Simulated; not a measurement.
# SnO2: geometry relaxation (part 1 of 2)

The run: geometry relaxation of SnO2 (3 atoms in the cell). Method and program: DFT PBE, scalar-relativistic, plane waves, PAW, no spin polarisation.

The structure was made by a generator, so it may or may not be a known phase.

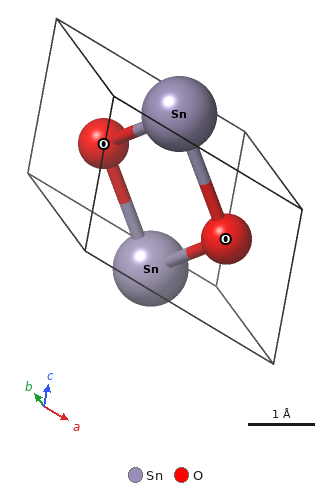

The structure as given in the input (ball-and-stick view of the cell of the calculation, seen slightly off an axis). Near neighbours in the crystal (not all of them lie inside the picture): Sn has 8 O at 2.23 Å; O has 4 Sn at 2.23 Å.

Input file
```yaml
crystal:
  lattice:
    - [-1.8168034284, 1.8199757306, 2.5716519009]
    - [1.8168034284, -1.8199757306, 2.5716519009]
    - [1.8168034284, 1.8199757306, -2.5716519009]
  atoms:
    - { symbol: Sn, position: [0.5, 0.5, 0.0] }
    - { symbol: O, position: [0.2499594463, 0.7499594463, 0.5] }
    - { symbol: O, position: [0.7500405537, 0.2500405537, 0.5] }
basis:
  ecutwfc: 420
kpoints:
  mp_grid: { grid: [18, 18, 18] }
hamiltonian:
  xc: pbe
scf:
  occupations: { method: fermi_dirac, width: 0.15 }
output:
  forces: true
  stress: true
  eigenvalues: true
relax:
  adjacent_minimum: "off"
  f_tol: 0.001
  max_steps: 60
  cell: { stress_tol: 0.01 }
```

Launch command:
```bash
dft run input.yaml --threads 1 --pin off --max-ram 2560MiB --backend cpu --events-out ev --progress --plain --runs-dir out
```

Log
```
Engine: dft, aarch64-unknown-linux-gnu
Pseudopotentials: kind: paw
Pseudopotential: Sn, paw, valence charge 14, recommended cutoff 420 eV (normal), Sn.paw
Pseudopotential: O, paw, valence charge 6, recommended cutoff 420 eV (normal), O.paw
Functional definition: PBE
  parameter kappa = 0.804
  parameter beta = 0.06672455060314922
  exchange = pbe_x(kappa = kappa, mu = beta*pi^2/3)
  correlation = pbe_c(beta = beta)
Crystal: 3 atoms, lattice volume = 34.013 Å³
Basis set: ecut = 420 eV, 645 PW (Γ), exchange–correlation on 50×50×50 points (8 copies of the dense FFT grid, shifted against one another)
Bands: 17, of which v1, the nominal top of the filled ones, is band 13 counted from 1 (12 counted from 0)
Symmetry: 8 space group operations
Space group: Immm (ITA 71), of the structure as read, at distance tolerance 3.2e-5 Å
k-points: 865 of 5832
Non-local potential: Sn, projectors of the file, l = 0: 2, l = 1: 2, l = 2: 2, l = 3: 2
Non-local potential: O, projectors of the file, l = 0: 2, l = 1: 2, l = 2: 1
PAW form: soft (Blöchl's): semilocal exchange-correlation on the pseudo side does not see the compensation charge
PAW one-centre angular grid: Sn, 590 points (default); XC on 64 Gauss nodes
PAW one-centre angular grid: O, 110 points (default); XC on 64 Gauss nodes
Initial density: superposition of atomic densities (neutral atoms: chi_scale 0, normalization atom), corrected by the library's trained network
Initial wavefunctions: pseudopotential atomic-orbital guess
Functional: x = pbe(κ = 0.804, μ = 0.2195149727645171), c = pbe(β = 0.06672455060314922)
SCF iter   1: F=—  HF=-7158.232210 eV  |F-HF|=—  |Δ(HF+E_count)|=         —  Δρ=4.78e-3  dr2=7.33e-3  ethr=1.77e-3  ⟨swp⟩=5.0  Hψ=69642  notcnv=0
preconditioner: auto → none  [insulator: Δε(μ)=0.376 eV  Ē_g=19.634 eV  σ=0.150 eV  W_gap=0.55  n_scr=14 (ndim 8)  ℏωp=32.5 eV  f_vac=0.040  D(μ)=0.05/eV (n_scr^D=0)  ε∞_Penn≈3.7]
SCF iter   2: F=—  HF=-7158.230652 eV  |F-HF|=—  |Δ(HF+E_count)|=   1.56e-3  Δρ=2.80e-3  dr2=1.91e-3  ethr=2.82e-5  ⟨swp⟩=2.2  Hψ=27321  notcnv=0
SCF iter   3: F=—  HF=-7158.230293 eV  |F-HF|=—  |Δ(HF+E_count)|=   3.59e-4  Δρ=5.94e-4  dr2=6.88e-5  ethr=7.35e-6  ⟨swp⟩=2.0  Hψ=19595  notcnv=0
SCF iter   4: F=—  HF=-7158.230535 eV  |F-HF|=—  |Δ(HF+E_count)|=   2.42e-4  Δρ=8.08e-5  dr2=1.55e-6  ethr=2.65e-7  ⟨swp⟩=2.4  Hψ=25524  notcnv=0
iter 5 did not close the SCF: its close was put off for the readings that it lacked (scf_convergence_deferred on its scf_iter line)
SCF iter   5: F=-7158.230541 eV  HF=-7158.230541 eV  |F-HF|=4.44e-8  |Δ(HF+E_count)|=   5.95e-6  Δρ=7.20e-6  dr2=5.38e-9  ethr=5.97e-9  ⟨swp⟩=2.0  Hψ=24535  notcnv=0
SCF iter   6: F=-7158.230541 eV  HF=-7158.230541 eV  |F-HF|=1.10e-10  |Δ(HF+E_count)|=   5.02e-8  Δρ=1.08e-6  dr2=2.30e-10  ethr=2.07e-11  ⟨swp⟩=2.9  Hψ=53835  notcnv=0
SCF 1 converged in 6 iterations: F = -7158.230541 eV  dr2 = 2.30e-10
  greatest PAW one-centre occupation: 0.994 electrons in one spin orbital (limit 2), on the Sn atom at site 0 (counted from 0), in its partial waves of l = 2
relax step   1: F+E_penalty+E_count = -7158.23054109 eV  Δ(F+E_penalty+E_count) = +0.000e0 eV  max|allowed force component| = 3.571e-4 eV/Å  Δτ_max = 0.0000 Å  P = +0.192 GPa  Ω = 34.013 Å³  (6 SCF iters, dr2 threshold 1.00e-7 eV, accepted)
Crystal: 3 atoms, lattice volume = 34.047 Å³
Initial density: handed on by an earlier stage of this run
Initial wavefunctions: those handed on with the density
iter 1 solved again at ethr=5.23e-8 eV; its pass at ethr=3.10e-3 eV (dr2=1.36e-5 eV) is discarded
SCF iter   1: F=—  HF=-7158.230372 eV  |F-HF|=—  |Δ(HF+E_count)|=         —  Δρ=2.08e-4  dr2=1.23e-5  ethr=5.23e-8  ⟨swp⟩=2.8  Hψ=80580  notcnv=0
preconditioner: auto → none  [insulator: Δε(μ)=0.382 eV  Ē_g=19.649 eV  σ=0.150 eV  W_gap=0.56  n_scr=14 (ndim 8)  ℏωp=32.4 eV  f_vac=0.045  D(μ)=0.05/eV (n_scr^D=0)  ε∞_Penn≈3.7]
SCF iter   2: F=—  HF=-7158.230353 eV  |F-HF|=—  |Δ(HF+E_count)|=   1.93e-5  Δρ=1.01e-4  dr2=2.42e-6  ethr=4.75e-8  ⟨swp⟩=2.0  Hψ=21524  notcnv=0
SCF iter   3: F=—  HF=-7158.230352 eV  |F-HF|=—  |Δ(HF+E_count)|=   6.45e-7  Δρ=2.20e-5  dr2=1.51e-7  ethr=9.29e-9  ⟨swp⟩=2.0  Hψ=19815  notcnv=0
SCF iter   4: F=-7158.230352 eV  HF=-7158.230352 eV  |F-HF|=4.35e-9  |Δ(HF+E_count)|=   1.89e-8  Δρ=6.46e-6  dr2=9.64e-9  ethr=4.38e-10  ⟨swp⟩=4.0  Hψ=46033  notcnv=0
SCF 2 converged in 4 iterations: F = -7158.230352 eV  dr2 = 9.64e-9
relax step   2: F+E_penalty+E_count = -7158.23035239 eV  Δ(F+E_penalty+E_count) = +1.887e-4 eV  max|allowed force component| = 1.423e-3 eV/Å  Δτ_max = 0.0001 Å  P = -0.003 GPa  Ω = 34.047 Å³  energy of the carried Pulay correction = -2.092e-4 eV  (4 SCF iters, dr2 threshold 1.14e-7 eV, accepted)
iter 1 solved again at ethr=1.43e-10 eV; its pass at ethr=3.10e-3 eV (dr2=3.73e-8 eV) is discarded
SCF iter   1: F=—  HF=-7158.230368 eV  |F-HF|=—  |Δ(HF+E_count)|=         —  Δρ=2.00e-5  dr2=4.92e-8  ethr=1.43e-10  ⟨swp⟩=3.0  Hψ=85421  notcnv=0
preconditioner: auto → none  [insulator: Δε(μ)=0.382 eV  Ē_g=19.650 eV  σ=0.150 eV  W_gap=0.56  n_scr=14 (ndim 8)  ℏωp=32.4 eV  f_vac=0.045  D(μ)=0.05/eV (n_scr^D=0)  ε∞_Penn≈3.7]
SCF iter   2: F=—  HF=-7158.230352 eV  |F-HF|=—  |Δ(HF+E_count)|=   1.66e-5  Δρ=9.08e-6  dr2=8.98e-9  ethr=1.43e-10  ⟨swp⟩=2.0  Hψ=21700  notcnv=0
SCF iter   3: F=-7158.230352 eV  HF=-7158.230352 eV  |F-HF|=3.97e-10  |Δ(HF+E_count)|=   1.56e-9  Δρ=1.49e-6  dr2=6.36e-10  ethr=6.75e-12  ⟨swp⟩=4.8  Hψ=49195  notcnv=0
SCF 3 converged in 3 iterations: F = -7158.230352 eV  dr2 = 6.36e-10
relax step   3: F+E_penalty+E_count = -7158.23035156 eV  Δ(F+E_penalty+E_count) = +8.243e-7 eV  max|allowed force component| = 6.987e-4 eV/Å  Δτ_max = 0.0000 Å  P = -0.003 GPa  Ω = 34.047 Å³  energy of the carried Pulay correction = -2.101e-4 eV  (3 SCF iters, dr2 threshold 1.76e-9 eV, accepted)
iter 1 solved again at ethr=1.53e-9 eV; its pass at ethr=3.10e-3 eV (dr2=3.97e-7 eV) is discarded
SCF iter   1: F=—  HF=-7158.230373 eV  |F-HF|=—  |Δ(HF+E_count)|=         —  Δρ=7.09e-5  dr2=4.10e-7  ethr=1.53e-9  ⟨swp⟩=3.0  Hψ=85770  notcnv=0
SCF iter   2: F=—  HF=-7158.230357 eV  |F-HF|=—  |Δ(HF+E_count)|=   1.67e-5  Δρ=3.35e-5  dr2=8.96e-8  ethr=1.53e-9  ⟨swp⟩=1.0  Hψ=14705  notcnv=0
SCF iter   3: F=-7158.230357 eV  HF=-7158.230357 eV  |F-HF|=1.25e-9  |Δ(HF+E_count)|=   9.08e-9  Δρ=2.86e-6  dr2=1.91e-9  ethr=8.04e-12  ⟨swp⟩=3.5  Hψ=66698  notcnv=0
SCF 4 converged in 3 iterations: F = -7158.230357 eV  dr2 = 1.91e-9
relax step   4: F+E_penalty+E_count = -7158.23035654 eV  Δ(F+E_penalty+E_count) = -4.980e-6 eV  max|allowed force component| = 5.833e-6 eV/Å  Δτ_max = 0.0000 Å  P = -0.001 GPa  Ω = 34.047 Å³  energy of the carried Pulay correction = -2.067e-4 eV  (3 SCF iters, dr2 threshold 2.09e-9 eV, accepted)
Initial wavefunctions: pseudopotential atomic-orbital guess (no wavefunctions were taken with the density)
iter 1 solved again at ethr=3.24e-8 eV; its pass at ethr=3.10e-3 eV (dr2=8.42e-6 eV) is discarded
SCF iter   1: F=—  HF=-7158.230585 eV  |F-HF|=—  |Δ(HF+E_count)|=         —  Δρ=1.23e-5  dr2=9.84e-9  ethr=3.24e-8  ⟨swp⟩=3.9  Hψ=113142  notcnv=0
SCF iter   2: F=—  HF=-7158.230568 eV  |F-HF|=—  |Δ(HF+E_count)|=   1.67e-5  Δρ=5.57e-6  dr2=2.97e-9  ethr=3.78e-11  ⟨swp⟩=2.1  Hψ=26223  notcnv=0
SCF iter   3: F=—  HF=-7158.230568 eV  |F-HF|=—  |Δ(HF+E_count)|=   2.17e-9  Δρ=2.92e-6  dr2=5.02e-10  ethr=1.14e-11  ⟨swp⟩=2.0  Hψ=19512  notcnv=0
SCF iter   4: F=—  HF=-7158.230568 eV  |F-HF|=—  |Δ(HF+E_count)|=  9.14e-10  Δρ=3.51e-7  dr2=1.30e-11  ethr=1.93e-12  ⟨swp⟩=2.0  Hψ=21633  notcnv=0
SCF iter   5: F=-7158.230568 eV  HF=-7158.230568 eV  |F-HF|=2.73e-12  |Δ(HF+E_count)|=  9.09e-12  Δρ=7.68e-8  dr2=8.27e-13  ethr=1.00e-12  ⟨swp⟩=4.3  Hψ=61753  notcnv=0
SCF 5 converged in 5 iterations: F = -7158.230568 eV  dr2 = 8.27e-13
relax step   5: F+E_penalty+E_count = -7158.23056792 eV  Δ(F+E_penalty+E_count) = -2.114e-4 eV  max|allowed force component| = 2.270e-5 eV/Å  Δτ_max = 0.0000 Å  P = +0.008 GPa  Ω = 34.047 Å³  stress off target by 1.66e-2 GPa  SCF on the basis re-selected at this cell (its energy is not comparable with the rows above)  (5 SCF iters)
basis re-selected at this cell: Δ(F+E_penalty+E_count) = -2.114e-4 eV, ΔP = +0.009 GPa vs the last step (what re-selecting the basis moved, of the pressure what is left beyond the Pulay correction that the steps carried, after the strain that the cell walked since its last selection, with what the two solves' SCF thresholds leave and, on support functions, any second-order correction that the steps lacked; it is no measure of the basis error at this ecutwfc). This SCF's stress stands 1.66e-2 GPa from its target on what of the cell is left free (relax.cell.stress_tol is 1.00e-2 GPa) and its largest allowed force component is 2.27e-5 eV/Å (relax.f_tol is 1.00e-3 eV/Å): not within both, so this SCF does not close the relaxation
Crystal: 3 atoms, lattice volume = 34.048 Å³
iter 1 solved again at ethr=5.59e-10 eV; its pass at ethr=3.10e-3 eV (dr2=1.45e-7 eV) is discarded
SCF iter   1: F=—  HF=-7158.230576 eV  |F-HF|=—  |Δ(HF+E_count)|=         —  Δρ=4.00e-5  dr2=1.43e-7  ethr=5.59e-10  ⟨swp⟩=3.0  Hψ=85772  notcnv=0
SCF iter   2: F=—  HF=-7158.230560 eV  |F-HF|=—  |Δ(HF+E_count)|=   1.66e-5  Δρ=1.90e-5  dr2=3.15e-8  ethr=5.50e-10  ⟨swp⟩=2.7  Hψ=24457  notcnv=0
SCF iter   3: F=—  HF=-7158.230560 eV  |F-HF|=—  |Δ(HF+E_count)|=   7.52e-9  Δρ=8.54e-6  dr2=1.84e-8  ethr=1.21e-10  ⟨swp⟩=2.1  Hψ=21400  notcnv=0
SCF iter   4: F=-7158.230560 eV  HF=-7158.230560 eV  |F-HF|=2.55e-11  |Δ(HF+E_count)|=   4.67e-9  Δρ=8.45e-7  dr2=1.32e-10  ethr=2.65e-12  ⟨swp⟩=3.5  Hψ=58766  notcnv=0
SCF 6 converged in 4 iterations: F = -7158.230560 eV  dr2 = 1.32e-10
relax step   6: F+E_penalty+E_count = -7158.23055971 eV  Δ(F+E_penalty+E_count) = +8.211e-6 eV  max|allowed force component| = 4.671e-6 eV/Å  Δτ_max = 0.0001 Å  P = +0.000 GPa  Ω = 34.048 Å³  energy of the carried Pulay correction = -8.666e-6 eV  (4 SCF iters, dr2 threshold 6.89e-10 eV, accepted)
iter 1 solved again at ethr=3.18e-8 eV; its pass at ethr=3.10e-3 eV (dr2=8.27e-6 eV) is discarded
SCF iter   1: F=—  HF=-7158.230597 eV  |F-HF|=—  |Δ(HF+E_count)|=         —  Δρ=3.31e-6  dr2=5.80e-10  ethr=3.18e-8  ⟨swp⟩=3.9  Hψ=113268  notcnv=0
eigensolver tolerance schedule: the retry pair's looser diagonalisation over-reported the residual by 14265.67 of it (diagonalisation noise at 0.17 of the residual, at the tolerance the schedule requests for it); recorded, not acted on — ethr = c·dr2/N_el stays at c = 1.0e-1
SCF iter   2: F=—  HF=-7158.230581 eV  |F-HF|=—  |Δ(HF+E_count)|=   1.66e-5  Δρ=1.60e-6  dr2=1.27e-10  ethr=2.23e-12  ⟨swp⟩=3.2  Hψ=32855  notcnv=0
SCF iter   3: F=—  HF=-7158.230581 eV  |F-HF|=—  |Δ(HF+E_count)|=  4.70e-10  Δρ=4.45e-7  dr2=2.47e-11  ethr=1.00e-12  ⟨swp⟩=2.1  Hψ=20504  notcnv=0
SCF iter   4: F=—  HF=-7158.230581 eV  |F-HF|=—  |Δ(HF+E_count)|=  2.36e-11  Δρ=1.83e-7  dr2=6.20e-12  ethr=1.00e-12  ⟨swp⟩=1.0  Hψ=14705  notcnv=0
SCF iter   5: F=-7158.230581 eV  HF=-7158.230581 eV  |F-HF|=9.09e-13  |Δ(HF+E_count)|=  1.82e-12  Δρ=5.33e-8  dr2=3.27e-13  ethr=1.00e-12  ⟨swp⟩=4.3  Hψ=61197  notcnv=0
SCF 7 converged in 5 iterations: F = -7158.230581 eV  dr2 = 3.27e-13
relax step   7: F+E_penalty+E_count = -7158.23058072 eV  Δ(F+E_penalty+E_count) = -2.101e-5 eV  max|allowed force component| = 2.008e-5 eV/Å  Δτ_max = 0.0000 Å  P = +0.001 GPa  Ω = 34.048 Å³  stress off target by 4.73e-3 GPa  SCF on the basis re-selected at this cell (its energy is not comparable with the rows above)  (5 SCF iters)
```

The PBE cell relaxation behind this (3 atoms in its input) took 2.2 min (wall time) on one thread of Arm Neoverse V2, with a peak memory of 0.75 GiB. The host was shared, so the time is rough. The program was a development build.
